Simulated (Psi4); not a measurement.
# Run report: AlH, frequency calculation

- system: AlH, SMILES [AlH]
- method: CCSD(T)/def2-SVPD, RHF (Psi4 1.11)

The geometry comes from this level: GFN2-xTB.

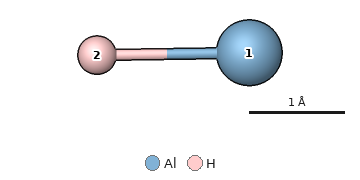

**Figure 1.** The structure as given in the input (ball-and-stick view, seen on its broad side; atoms are numbered from 1 in the order of the input). Sticks mark near contacts.

**The input (input.in)**
```
memory 1600 mb

molecule m {
  0 1
  Al
  H 1 1.61347
}

set globals {
  basis def2-SVPD
  reference rhf
  scf_type pk
  screening density
  rotational_symmetry_number 1
}

e = freq('ccsd(t)')
print_variables()
```

Launched with:
```bash
psi4 -i input.in -o input.out -n 1
```

**What the program printed**
```
Psi4 1.11 release

         ----------------------------------------------------------
                                   FINDIF
         ----------------------------------------------------------

  Using finite-differences of energies to determine vibrational frequencies and
  normal modes. Resulting frequencies are only valid at stationary points.
    Generating geometries for use with 3-point formula.
    Displacement size will be 5.00e-03.
    Number of atoms is 2.
    Number of irreps is 4.
    Number of SALCs is 3.
    Translations projected? 1. Rotations projected? 0.
    Index of SALCs per irrep:
      1 :  0
      2 :
      3 :  1
      4 :  2
    Number of SALCs per irrep:
      Irrep 1: 1
      Irrep 2: 0
      Irrep 3: 1
      Irrep 4: 1
    Number of geometries (including reference) is 5.
    Number of displacements per irrep:
      Irrep 1: 2
      Irrep 2: 0
      Irrep 3: 1
      Irrep 4: 1
 5 displacements needed ...

  //>>>>>>>>>>>>>>>>>>>>>>>>>>>>>>>>>>>//
  //    FiniteDifference Computations  //
  //<<<<<<<<<<<<<<<<<<<<<<<<<<<<<<<<<<<//
```

**Outcome**

- outcome: refused by the program
- hardware: 1 thread of Intel Xeon (Granite Rapids), 64 GiB of memory available, shared host

Settings chosen away from the usual ones: screening set to density. The program refused the input: “Fatal Error: SCREENING=DENSITY has not been implemented for PK.”

The Psi4 run behind this (2 atoms in its input) lasted 2.3 s of wall time on one thread of Intel Xeon 6975P-C (Granite Rapids). The machine was shared with other jobs, which can slow a run.
